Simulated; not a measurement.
C₃H₉Al···H₂

```xyz
15

Al   -0.0052    0.1788    0.1153
C    -0.0136    0.3069    2.0944
H    -0.9410   -0.0842    2.5506
H     0.8404   -0.2190    2.5592
H     0.0680    1.3653    2.4114
C     1.7196    0.0945   -0.8585
H     2.0261   -0.9592   -1.0110
H     1.6649    0.5502   -1.8632
H     2.5453    0.5821   -0.3102
C    -1.7248    0.1816   -0.8709
H    -2.4004   -0.6181   -0.5118
H    -2.2709    1.1321   -0.7147
H    -1.6053    0.0504   -1.9610
H    -0.1854   -3.0727    0.6597
H    -0.1458   -2.6326    1.2648
```

Method: RKS BLYP-D4/6-31G* in the program.

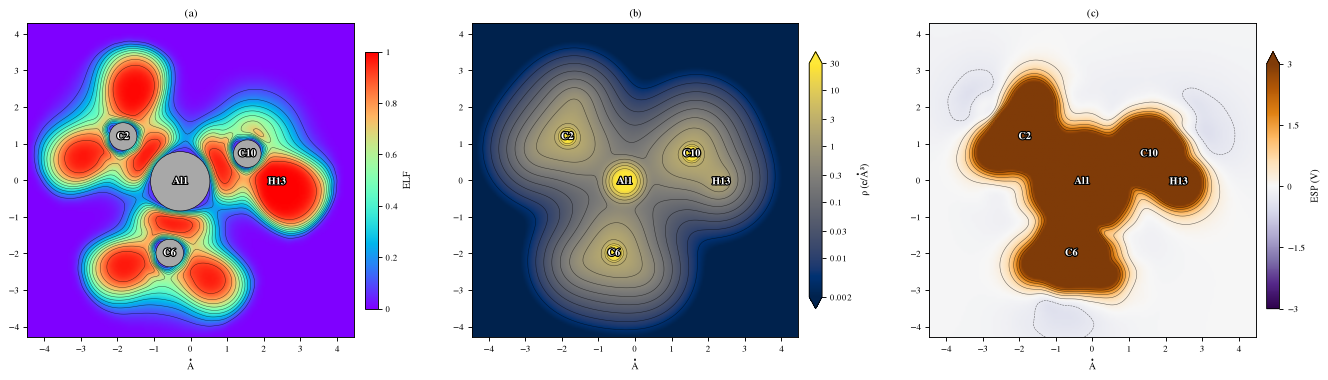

Figure 1. (a) electron localisation function; (b) total electron density; (c) electrostatic potential on the plane of atoms C6, Al1 and C10. Grey discs cover the atomic cores in the ELF map.

**Read the bonding off the picture.**

The plane passes through Al, C and H nuclei. C–Al (1.98 Å): ρ is about 0.68 e/Å³ halfway; the ELF peaks at about 0.95 between the atoms (a shared but strongly polarised pair). C–H (1.10 Å): the density is about 1.9 e/Å³ at the midpoint; the ELF climbs to about 1 towards the hydrogen, as it does in any bond to H: an ordinary covalent bond to hydrogen. Outside the dense part of the complex the potential is most negative (−0.5 V) near C10.

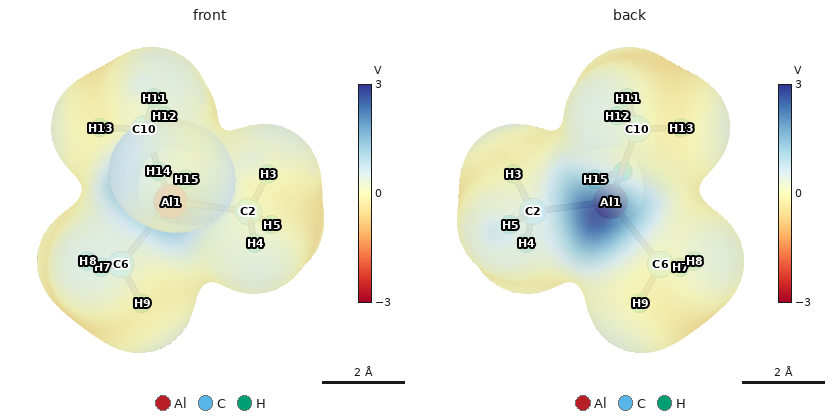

Figure 2. The molecular electrostatic potential painted on the density surface at 0.002 e/bohr³, seen from the front and from behind; the colour scale runs from red (negative) to blue (positive).

**Describe the electrostatic potential map.**

The most negative region (about −0.4 V) lies over C2, C6 and C10, the most positive (about +2.4 V) over Al1.

The BLYP-D4/6-31G* relaxation behind this (15 atoms in its input) took 21 s on 2 threads of Arm Neoverse N1, with a peak memory of 0.13 GiB. Launch command: `dft run input.yaml --threads 2 --pin off --max-ram 3072MiB --backend cpu --events-out ev --progress --plain --runs-dir out`. The host was shared, and the program was a development build.
